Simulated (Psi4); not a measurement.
## Single-point calculation, with input and output: C2H4F2

The run: single-point calculation of C2H4F2. Method and program: wB97X-D/def2-SVP, RKS (Psi4 1.11).

The geometry comes from this level: PBE0-D4/def2-TZVP.

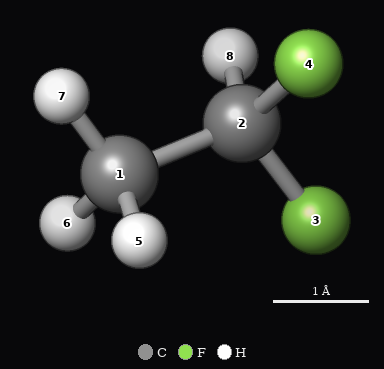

**Figure 1.** The structure (ball-and-stick view, seen at a tilt; atoms are numbered from 1 in the order of the input).

Input (input.dat)
```
memory 1600 mb

molecule geom {
  C      0.003300     0.777600     0.023300
  C     -0.052000    -0.718200    -0.008200
  F      0.925500    -1.243400     0.779100
  F      0.168200    -1.172100    -1.271900
  H      0.981400     1.111900    -0.325400
  H     -0.157200     1.132800     1.041800
  H     -0.771000     1.190600    -0.624000
  H     -1.006100    -1.136400     0.329500
  symmetry c1
}

set {
  basis    def2-SVP
  scf_type df
}

E = energy('wb97x-d')
```

Launched with:
```bash
psi4 input.dat output.dat -n 1
```

Output
```
Psi4 1.11 release

   => Loading Basis Set <=

    Name: DEF2-SVP
    Role: ORBITAL
    Keyword: BASIS

   => WB97X-D: Empirical Dispersion <=

    Chai and Head-Gordon Dispersion Correction

        s6 =       1.000000

         ---------------------------------------------------------
                                   SCF
                              RKS Reference
                        1 Threads,   1525 MiB Core
         ---------------------------------------------------------

  ==> Geometry <==

    Molecular point group: c1
    Full point group: C1

    Geometry (in Angstrom), charge = 0, multiplicity = 1:

       Center              X                  Y                   Z               Mass
    ------------   -----------------  -----------------  -----------------  -----------------
         C           -0.287997117223     1.426731955686     0.155910371063    12.000000000000
         C           -0.343297117223    -0.069068044314     0.124410371063    12.000000000000
         F            0.634202882777    -0.594268044314     0.911710371063    18.998403162730
         F           -0.123097117223    -0.522968044314    -1.139289628937    18.998403162730
         H            0.690102882777     1.761031955686    -0.192789628937     1.007825032230
         H           -0.448497117223     1.781931955686     1.174410371063     1.007825032230
         H           -1.062297117223     1.839731955686    -0.491389628937     1.007825032230
         H           -1.297397117223    -0.487268044314     0.462110371063     1.007825032230

  Running in c1 symmetry.

  Rotational constants: A =      0.31832  B =      0.30108  C =      0.17357 [cm^-1]
  Rotational constants: A =   9542.84746  B =   9026.21239  C =   5203.55784 [MHz]
  Nuclear repulsion =  132.710581920423635

  Charge       = 0
  Multiplicity = 1
  Electrons    = 34
  Nalpha       = 17
  Nbeta        = 17

  ==> Algorithm <==

  SCF Algorithm Type is DF.
  DIIS enabled.
  MOM disabled.
  Fractional occupation disabled.
  Guess Type is SAD.
  Energy threshold   = 1.00e-06
  Density threshold  = 1.00e-06
  Integral threshold = 1.00e-12

  ==> Primary Basis <==

  Basis Set: DEF2-SVP
    Blend: DEF2-SVP
    Number of shells: 36
    Number of basis functions: 76
    Number of Cartesian functions: 80
    Spherical Harmonics?: true
    Max angular momentum: 2

  ==> DFT Potential <==

   => LibXC <=

    Version 7.1.2

   => Composite Functional: WB97X-D <=

    wB97X-D Hyb-GGA Exchange-Correlation Functional

    Deriv               =              1
    GGA                 =           TRUE
    Meta                =          FALSE

    Exchange Hybrid     =           TRUE
    MP2 Hybrid          =          FALSE

   => Exchange-Correlation Functionals <=

    1.0000   wB97X-D range-separated functional

   => Exact (HF) Exchange <=

    0.7780            HF,LR [omega = 0.2000]
    0.2220               HF

   => LibXC Density Thresholds  <==

    XC_HYB_GGA_XC_WB97X_D:  1.00E-14

   => Molecular Quadrature <=

    Radial Scheme          =       TREUTLER
    Pruning Scheme         =           NONE
    Nuclear Scheme         =       TREUTLER

    Blocking Scheme        =         OCTREE
    BS radius alpha        =              1
    Pruning alpha          =              1
    Radial Points          =             75
    Spherical Points       =            302
    Total Points           =         172607
    Total Blocks           =           1362
    Max Points             =            256
    Max Functions          =             75
    Weights Tolerance      =       1.00E-15

   => Loading Basis Set <=

    Name: (DEF2-SVP AUX)
    Role: JKFIT
    Keyword: DF_BASIS_SCF

  ==> Integral Setup <==

  DFHelper Memory: AOs need 0.051 GiB; user supplied 0.792 GiB.
  SCF_SUBTYPE=INCORE selected. In-core MEM_DF algorithm will be used.
  Using in-core AOs.

  ==> MemDFJK: Density-Fitted J/K Matrices <==

    J tasked:                   Yes
    K tasked:                   Yes
    wK tasked:                  Yes
    Omega:                2.000E-01
    Memory [MiB]:               811
    Algorithm:                 Core
    Schwarz Cutoff:           1E-12
    Mask sparsity (%):       0.1385
    Fitting Condition:        1E-10

   => Auxiliary Basis Set <=

  Basis Set: (DEF2-SVP AUX)
    Blend: DEF2-UNIVERSAL-JKFIT
    Number of shells: 124
    Number of basis functions: 376
    Number of Cartesian functions: 444
    Spherical Harmonics?: true
    Max angular momentum: 4

  Cached 100.0% of DFT collocation blocks in 0.325 [GiB].

  Minimum eigenvalue in the overlap matrix is 3.7875964913E-03.
  Reciprocal condition number of the overlap matrix is 6.9294420266E-04.
    Using symmetric orthogonalization.

  ==> Pre-Iterations <==

  SCF Guess: Superposition of Atomic Densities via on-the-fly atomic UHF (no occupation information).

   -------------------------
    Irrep   Nso     Nmo
   -------------------------
     A         76      76
   -------------------------
    Total      76      76
   -------------------------

  ==> Iterations <==

                           Total Energy        Delta E     RMS |[F,P]|

   @DF-RKS iter SAD:  -277.52342002838770   -2.77523e+02   0.00000e+00
   @DF-RKS iter   1:  -277.90733874987399   -3.83919e-01   6.61048e-03 ADIIS/DIIS
   @DF-RKS iter   2:  -277.95847749622783   -5.11387e-02   5.23000e-03 ADIIS/DIIS
   @DF-RKS iter   3:  -278.01826516138073   -5.97877e-02   6.61514e-04 ADIIS/DIIS
   @DF-RKS iter   4:  -278.01909390934361   -8.28748e-04   2.31049e-04 ADIIS/DIIS
   @DF-RKS iter   5:  -278.01922939113899   -1.35482e-04   3.20639e-05 DIIS
   @DF-RKS iter   6:  -278.01923279950188   -3.40836e-06   7.66314e-06 DIIS
   @DF-RKS iter   7:  -278.01923298279320   -1.83291e-07   2.16126e-06 DIIS
   @DF-RKS iter   8:  -278.01923300110104   -1.83078e-08   2.71619e-07 DIIS
  Energy and wave function converged.

  ==> Post-Iterations <==

   Electrons on quadrature grid:
      Ntotal   =   34.0000064297 ; deviation = 6.430e-06

    Orbital Energies [Eh]
    ---------------------

    Doubly Occupied:

       1A    -24.812041     2A    -24.811931     3A    -10.451532
       4A    -10.307719     5A     -1.331648     6A     -1.268714
       7A     -0.868275     8A     -0.736621     9A     -0.643008
      10A     -0.631001    11A     -0.592974    12A     -0.520780
      13A     -0.506123    14A     -0.493677    15A     -0.479681
      16A     -0.471926    17A     -0.421104

    Virtual:

      18A      0.149130    19A      0.176022    20A      0.192933
      21A      0.213325    22A      0.233653    23A      0.274548
      24A      0.313811    25A      0.517782    26A      0.556363
      27A      0.557772    28A      0.571089    29A      0.581432
      30A      0.675733    31A      0.698742    32A      0.706280
      33A      0.747234    34A      0.756451    35A      0.775686
      36A      0.925472    37A      1.149739    38A      1.162055
      39A      1.202288    40A      1.260313    41A      1.393623
      42A      1.405770    43A      1.431713    44A      1.581753
      45A      1.595649    46A      1.601476    47A      1.615718
      48A      1.817519    49A      1.819685    50A      1.823375
      51A      1.882963    52A      1.885899    53A      1.930294
      54A      1.932440    55A      2.083099    56A      2.102605
      57A      2.143731    58A      2.240239    59A      2.272637
      60A      2.486593    61A      2.569437    62A      2.578996
      63A      2.855515    64A      2.896433    65A      2.979461
      66A      3.020638    67A      3.160410    68A      3.168019
      69A      3.185242    70A      3.213994    71A      3.217305
      72A      3.457171    73A      3.513452    74A      3.583292
      75A      3.819467    76A      3.943228

    Final Occupation by Irrep:
              A
    DOCC [    17 ]
    NA   [    17 ]
    NB   [    17 ]

  @DF-RKS Final Energy:  -278.01923300110104

   => Energetics <=

    Nuclear Repulsion Energy =            132.7105819204236354
    One-Electron Energy =                -646.9459634028938808
    Two-Electron Energy =                 259.4490576019067021
    DFT Exchange-Correlation Energy =     -23.2308963771739805
    Empirical Dispersion Energy =          -0.0020127433634901
    VV10 Nonlocal Energy =                  0.0000000000000000
    Total Energy =                       -278.0192330011010426

Computation Completed

Properties will be evaluated at   0.000000,   0.000000,   0.000000 [a0]

Properties computed using the SCF density matrix

 Multipole Moments:

 ------------------------------------------------------------------------------------
     Multipole            Electronic (a.u.)      Nuclear  (a.u.)        Total (a.u.)
 ------------------------------------------------------------------------------------

 L = 1.  Multiply by 2.5417464519 to convert [e a0] to [Debye]
 Dipole X            :          1.9133538           -2.4677971           -0.5544433
 Dipole Y            :         -5.0279259            5.6432636            0.6153377
 Dipole Z            :         -0.8811803            1.1074789            0.2262986
 Magnitude           :                                                    0.8586379

 ------------------------------------------------------------------------------------

	total time  =          3 seconds =       0.05 minutes

    Psi4 run time: 0:00:03.52
```

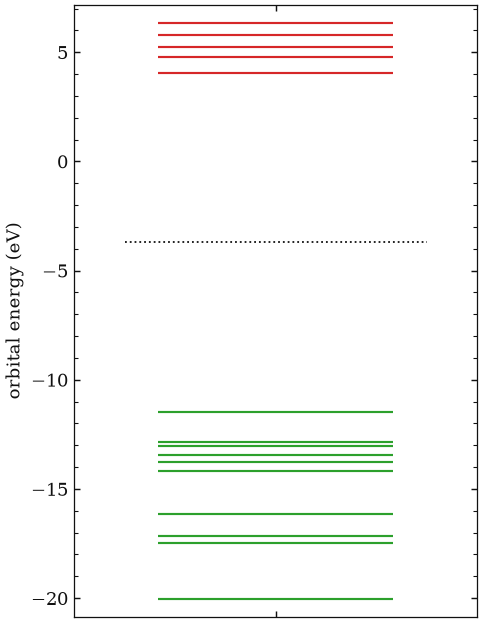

**Figure 2.** Orbital energies near the frontier; the dotted line parts filled from empty levels, and levels within 0.02 eV of each other stand side by side. Highest filled −11.46 eV, lowest empty 4.06 eV, 15.52 eV apart.

Results in brief

- outcome: converged
- total energy: −278.019233 hartree
- dispersion energy: −0.002013 hartree
- basis functions: 76
- HOMO: −11.46 eV
- LUMO: 4.06 eV
- dipole moment: 2.18 D
- hardware: 1 thread of Intel Xeon (Granite Rapids), 16 GiB of memory available, shared host
- wall time: 4.5 s
- peak memory: 0.59 GiB
